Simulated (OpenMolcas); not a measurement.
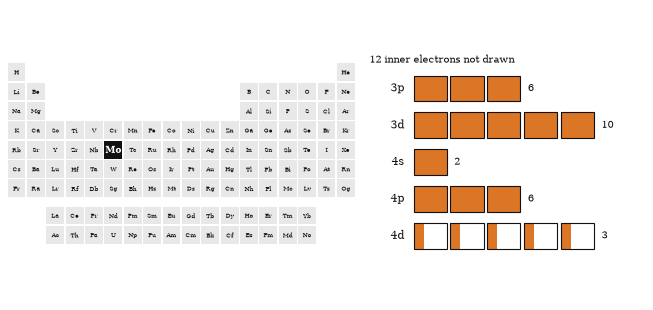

*Left, the place of molybdenum in the periodic table; right, the outer shells of the leading configuration of the lowest level: a box for each of the 2l + 1 orbitals, shaded by the share of the shell that is filled, with the electron count at the right.*

Mo³⁺ complex: multiconfigurational calculation

Mo³⁺ with 4 ligands (Cl; tetrahedron, 2.25 Å), neutralised by 4 outer point charges of +0.25 e, whose field is part of the energies. Computed at this level: state-averaged SS-CASPT2, IPEA shift 0.25, sigma2 shift 0.3 hartree, closed shells 4s 4p of the metal and the valence shells of the ligands correlated, active space 3 electrons in the shell 4d, basis ANO-RCC-VDZP on the metal and ANO-RCC-VDZP on the ligands, DKH2 scalar Hamiltonian, spin-orbit coupling by RASSI with atomic mean-field integrals (OpenMolcas).

## The input
```
&GATEWAY
Coord
5

Mo 0.0 0.0 0.0
Cl 1.299038 1.299038 1.299038
Cl 1.299038 -1.299038 -1.299038
Cl -1.299038 1.299038 -1.299038
Cl -1.299038 -1.299038 1.299038
Basis=Mo.ANO-RCC-VDZP,Cl.ANO-RCC-VDZP
Group=NoSym
NoMove
AngMom=0.0 0.0 0.0
AMFI
RICD
XField
4 Angstrom 0
3.146559 3.146559 3.146559 0.250000
3.146559 -3.146559 -3.146559 0.250000
-3.146559 3.146559 -3.146559 0.250000
-3.146559 -3.146559 3.146559 0.250000
&SEWARD
&RASSCF
FileOrb=start.orb
Symmetry=1
Spin=4
nActEl=3 0 0
Inactive=54
Ras2=5
CIRoot=10 10 1
SDav=10
CIMx=300
Iter=150 100
PrWF=0.3
OrbListing=Nothing
MaxOrb=0
LevShft=1.0
>>> COPY $Project.JobIph JOB001
&RASSCF
FileOrb=start.orb
Symmetry=1
Spin=2
nActEl=3 0 0
Inactive=54
Ras2=5
CIRoot=40 40 1
SDav=40
CIMx=300
Iter=150 100
PrWF=0.3
OrbListing=Nothing
MaxOrb=0
LevShft=1.0
>>> COPY $Project.JobIph JOB002
&RASSI
NrOfJobIphs=2 10 40
1 2 3 4 5 6 7 8 9 10
1 2 3 4 5 6 7 8 9 10 11 12 13 14 15 16 17 18 19 20 21 22 23 24 25 26 27
28 29 30 31 32 33 34 35 36 37 38 39 40
IphNames
JOB001
JOB002
EJob
SpinOrbit
DIPRint=1.0
SOCoupling=1000.0
Subsets=2
Property=9
'ANGMOM' 1 'ANGMOM' 2 'ANGMOM' 3 'MLTPL  1' 1 'MLTPL  1' 2 'MLTPL  1' 3
'AMFI' 1 'AMFI' 2 'AMFI' 3
SOProperty=3
'ANGMOM' 1 'ANGMOM' 2 'ANGMOM' 3
>>> COPY JOB001 $Project.JobIph
&CASPT2
Multistate=10 1 2 3 4 5 6 7 8 9 10
NoMult
Frozen=34
IPEA=0.25
Sig2=0.3
MaxIter=60
WThr=0.0 0.3 0.05
PrWF=0.5
NoMix
>>> COPY JOB002 $Project.JobIph
&CASPT2
Multistate=40 1 2 3 4 5 6 7 8 9 10 11 12 13 14 15 16 17 18 19 20 21 22
23 24 25 26 27 28 29 30 31 32 33 34 35 36 37 38 39 40
NoMult
Frozen=34
IPEA=0.25
Sig2=0.3
MaxIter=60
WThr=0.0 0.3 0.05
PrWF=0.5
NoMix
```

The file start.orb holds starting orbitals from an earlier step. A driver script formed the levels outside the program, from RASSI's spin-orbit matrix and the CASPT2 energies (for multi-state variants, the effective Hamiltonian), averaged over the components of each term or state. The log and the time are those of the CASPT2 step.

Command:
```bash
OMP_NUM_THREADS=1 MOLCAS_MEM=2457 MOLCAS_PROJECT=a pymolcas a.inp > a.log  # once for each step of the input, in one work folder
```

## The program's output (extracts)
```
--- CASPT2 ---
Orbital specifications:
      -----------------------

      Symmetry species                           1
                                                 a
      Frozen orbitals                           34
      Inactive orbitals                         20
      Active orbitals                            5
      Secondary orbitals                        56
      Deleted orbitals                           0
      Number of basis functions                115
Type of calculation                        SS-CASPT2
      Fock operator                              state-specific
      IPEA shift                                 0.25
      Real shift                                 0.00
      Imaginary shift                            0.00
      Sigma^2 regularizer                        0.30
      The input orbitals will be transformed to quasi-canonical
Reference energy:       -5889.7677163028
      E2 (Non-variational):      -0.9614339679
      Shift correction:          -0.0000396037
      E2 (Variational):          -0.9614735716
      Total energy:           -5890.7291898745
      Residual norm:              0.0000009933
      Reference weight:           0.72510
      Contributions to the CASPT2 correlation energy
      Active & Virtual Only:         -0.0139907901
      One Inactive Excited:          -0.1636534787
      Two Inactive Excited:          -0.7837896991
Reference energy:       -5889.7677163028
      E2 (Non-variational):      -0.9617679867
      Shift correction:          -0.0000415618
      E2 (Variational):          -0.9618095485
      Total energy:           -5890.7295258512
      Residual norm:              0.0000009971
      Reference weight:           0.72492
      Contributions to the CASPT2 correlation energy
      Active & Virtual Only:         -0.0141596506
      One Inactive Excited:          -0.1637656686
      Two Inactive Excited:          -0.7838426675
::    CASPT2 Root  1     Total energy:  -5890.72918987
::    CASPT2 Root  2     Total energy:  -5890.72952585
::    CASPT2 Root  3     Total energy:  -5890.72914376
::    CASPT2 Root  4     Total energy:  -5890.68936861
::    CASPT2 Root  5     Total energy:  -5890.68943137
::    CASPT2 Root  6     Total energy:  -5890.69038660
::    CASPT2 Root  7     Total energy:  -5890.66622171
::    CASPT2 Root  8     Total energy:  -5890.66524674
::    CASPT2 Root  9     Total energy:  -5890.66590258
::    CASPT2 Root 10     Total energy:  -5890.63977677
--- CASPT2 ---
Orbital specifications:
      -----------------------

      Symmetry species                           1
                                                 a
      Frozen orbitals                           34
      Inactive orbitals                         20
      Active orbitals                            5
      Secondary orbitals                        56
      Deleted orbitals                           0
      Number of basis functions                115
Type of calculation                        SS-CASPT2
      Fock operator                              state-specific
      IPEA shift                                 0.25
      Real shift                                 0.00
      Imaginary shift                            0.00
      Sigma^2 regularizer                        0.30
      The input orbitals will be transformed to quasi-canonical
Reference energy:       -5889.7532320417
      E2 (Non-variational):      -0.9724747124
      Shift correction:          -0.0000250794
      E2 (Variational):          -0.9724997918
      Total energy:           -5890.7257318335
      Residual norm:              0.0000008609
      Reference weight:           0.72392
      Contributions to the CASPT2 correlation energy
      Active & Virtual Only:         -0.0172740999
      One Inactive Excited:          -0.1636369337
      Two Inactive Excited:          -0.7915636788
Reference energy:       -5889.7532320417
      E2 (Non-variational):      -0.9724215590
      Shift correction:          -0.0000185556
      E2 (Variational):          -0.9724401147
      Total energy:           -5890.7256721563
      Residual norm:              0.0000008618
      Reference weight:           0.72399
      Contributions to the CASPT2 correlation energy
      Active & Virtual Only:         -0.0172098805
      One Inactive Excited:          -0.1636486846
      Two Inactive Excited:          -0.7915629940
::    CASPT2 Root  1     Total energy:  -5890.72573183
::    CASPT2 Root  2     Total energy:  -5890.72567216
::    CASPT2 Root  3     Total energy:  -5890.69709928
::    CASPT2 Root  4     Total energy:  -5890.69702484
::    CASPT2 Root  5     Total energy:  -5890.69726693
::    CASPT2 Root  6     Total energy:  -5890.69143523
::    CASPT2 Root  7     Total energy:  -5890.69293320
::    CASPT2 Root  8     Total energy:  -5890.69234494
::    CASPT2 Root  9     Total energy:  -5890.68444152
::    CASPT2 Root 10     Total energy:  -5890.68439514
::    CASPT2 Root 11     Total energy:  -5890.68364223
::    CASPT2 Root 12     Total energy:  -5890.66617562
::    CASPT2 Root 13     Total energy:  -5890.65772660
::    CASPT2 Root 14     Total energy:  -5890.65771699
::    CASPT2 Root 15     Total energy:  -5890.65715135
::    CASPT2 Root 16     Total energy:  -5890.65438290
::    CASPT2 Root 17     Total energy:  -5890.65402036
::    CASPT2 Root 18     Total energy:  -5890.65089280
::    CASPT2 Root 19     Total energy:  -5890.65017528
::    CASPT2 Root 20     Total energy:  -5890.65028399
::    CASPT2 Root 21     Total energy:  -5890.64197554
::    CASPT2 Root 22     Total energy:  -5890.64133005
::    CASPT2 Root 23     Total energy:  -5890.64167655
::    CASPT2 Root 24     Total energy:  -5890.63300714
::    CASPT2 Root 25     Total energy:  -5890.63302423
::    CASPT2 Root 26     Total energy:  -5890.63301159
::    CASPT2 Root 27     Total energy:  -5890.63497889
::    CASPT2 Root 28     Total energy:  -5890.63501641
::    CASPT2 Root 29     Total energy:  -5890.63506282
::    CASPT2 Root 30     Total energy:  -5890.63033924
```

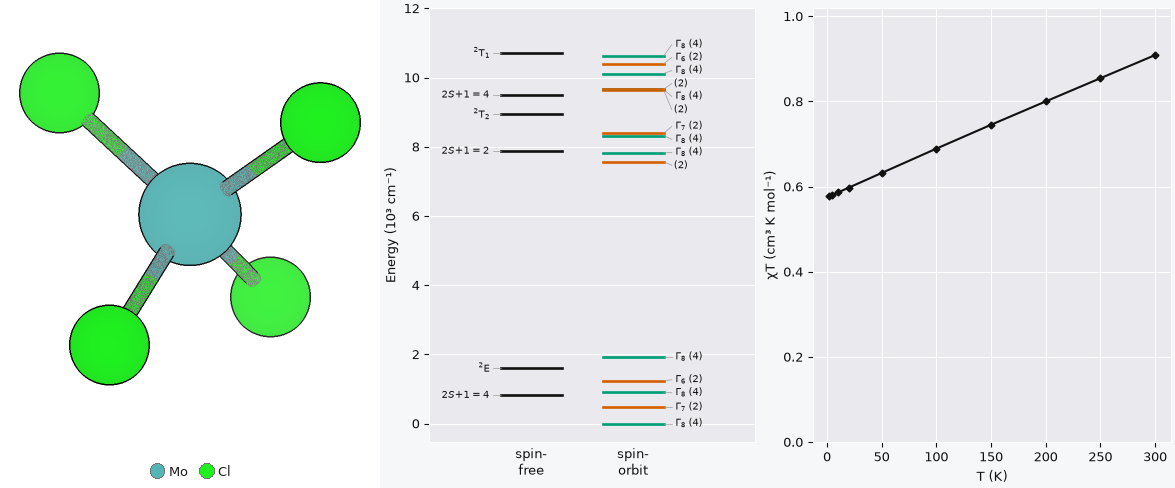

*Mo³⁺ (4d³) with 4 ligands, Cl⁻, at 2.25 Å (arrangement: tetrahedron, Td), neutralised by outer point charges of +0.25 e, and its levels and susceptibility. Labels give the representation in O, Td, D4 or D3 as the site allows (double group for half-integer spin) where it could be assigned and, in brackets, the degeneracy; spin-free states, where drawn, share the zero of the spin-orbit levels. Powder susceptibility by Van Vleck's formula.*

The ground level is Γ₈, 4-fold degenerate, 79 % from states of spin multiplicity 4. The next level lies at 466 cm⁻¹ (Γ₇). χT is 0.577 cm³ K mol⁻¹ at 2 K and 0.909 at 300 K, an effective moment of 2.70 μB.

## Results in brief

```
                                 quantity                                                                 value
                                  outcome              converged; degenerate states are split by up to 329 cm⁻¹
      energy of the lowest spin-free term                                                   −5890.72929 hartree
    energy of the lowest spin-orbit level                                                   −5890.73299 hartree
                CASPT2 correlation energy                                                       −0.9616 hartree
largest spread among components of a term                                                            328.8 cm⁻¹
                  lowest reference weight                                                                 0.710
                                 hardware  1 thread of Arm Neoverse V1, 24 GiB of memory available, shared host
                                wall time                                                                 3 min
                              peak memory                                                              0.38 GiB
```

## Remarks

The components of ²T2, which symmetry makes degenerate, are split by 329 cm⁻¹ in CASPT2, and those of 12 more by over 50 cm⁻¹. This is an artefact; the levels of such states rest on averages and are uncertain by about as much. Limits: distances are set from ionic radii, not optimised.
